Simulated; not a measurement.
Consider Fe(100).

The structure is that after relaxation.

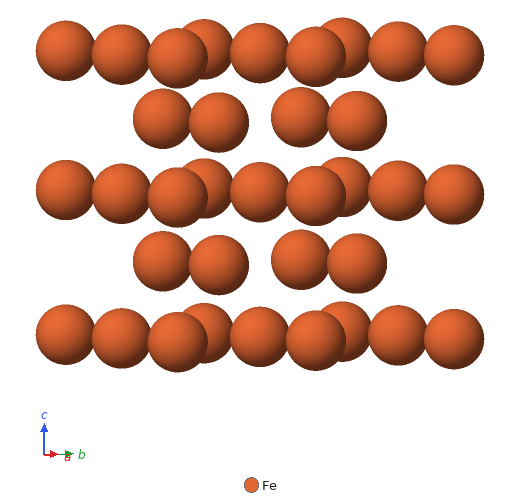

The structure (iron orange). 2×2×1 cells are drawn. Some periodic images of atoms are drawn too.

The cell holds 5 atoms: 5 Fe. Its edges and angles: a = 2.870 Å, b = 2.870 Å, c = 23.740 Å, α = 90.0°, β = 90.0°, γ = 90.0°. Vacuum lies along c.

```
Fe
1.0
     2.87000    0.00000    0.00000
     0.00000    2.87000    0.00000
     0.00000    0.00000   23.74000
Fe
5
Cartesian
  0.0000 0.0000 9.0000
  1.4350 1.4350 10.4350
  0.0000 0.0000 11.7863
  1.4350 1.4350 13.1801
  0.0000 0.0000 14.4672
```

Level of theory: plane-wave DFT, PBEsol, built-in PAW. Settings: cutoff 420 eV, 10×10×1 k-mesh, smearing width 0.1 eV, collinear spin, metal Fe, face 100, adsorbate Sr, site hollow, 5 layers, coverage 0, PAW set soft 2, starting moments 2.5 2.5 2.5 2.5 2.5 μB. The run is spin-polarised. Values taken over the cell's volume include its vacuum.

Running mean over 1.435 Å of the planar mean; the ramp of the sawtooth is left out.

Question: What does the calculation give for the electron's electrostatic potential energy less the Fermi level against z?

In the vacuum the potential turns flat, and its height over the Fermi level, 3.99 eV, is the work function of the face beside that plateau.

Electron's electrostatic potential energy less the Fermi level against z:

```tsv
z (Å)	electron's electrostatic potential energy less the Fermi level (eV)
3	3.92
4	3.92
5	3.92
6	3.88
7	3.51
8	-0.783
9	-8.96
10	-9.58
11	-10.3
12	-9.90
13	-10.1
14	-10.9
15	-5.45
16	2.74
17	3.88
18	3.98
19	3.99
20	3.99
```

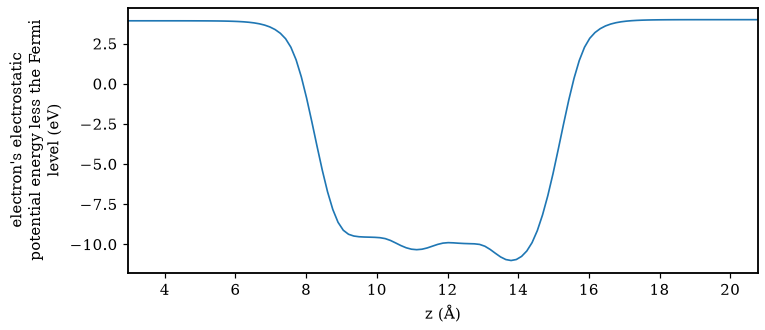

Electron's electrostatic potential energy less the Fermi level against z.

Wall times in the study that this comes from, which may hold more runs than are used here, all on 4 threads of Arm Neoverse V1, shared host:

| run | level | formula | atoms | k-mesh | cutoff | wall time |
| --- | --- | --- | --- | --- | --- | --- |
| relaxation of atoms | PBEsol, spin-polarised | Fe | 5 | 10×10×1 | 420 eV | 70 s |
| relaxation of atoms and DOS | PBEsol, spin-polarised | SrFe20 | 21 | 5×5×1 | 420 eV | 18 min |
| relaxation of atoms and DOS | PBEsol, spin-polarised | SrFe10 | 22 | 5×5×1 | 420 eV | 18 min |
| SCF | revPBE, spin-polarised | SrFe20 | 21 | 5×5×1 | 420 eV | 4 min |
| SCF | PBEsol, spin-polarised | SrFe20 | 21 | 5×5×1 | 420 eV | 3.9 min |
| SCF | LDA, spin-polarised | SrFe20 | 21 | 5×5×1 | 420 eV | 6 min |
| SCF | PBE, spin-polarised | SrFe20 | 21 | 5×5×1 | 1320 eV | 18 min |
| relaxation of atoms (altered settings) | PBEsol, spin-polarised | Fe | 5 | 10×10×1 | 420 eV | 71 s |

[Logs are printed without paths, hosts, clocks, repeated set-up lines and the standing remarks that a program may print on its own settings, such as how far it seeks lower states.]

[Hosts, paths, dates, database ids (printed as entryN), source tags and the programs' standing remarks are cut or masked in the printed files.]

[Maps of the electrostatic potential energy from the program leave out the sawtooth potential of an applied field or a dipole correction, so their vacuum need not be flat; planar profiles and work functions include it.]
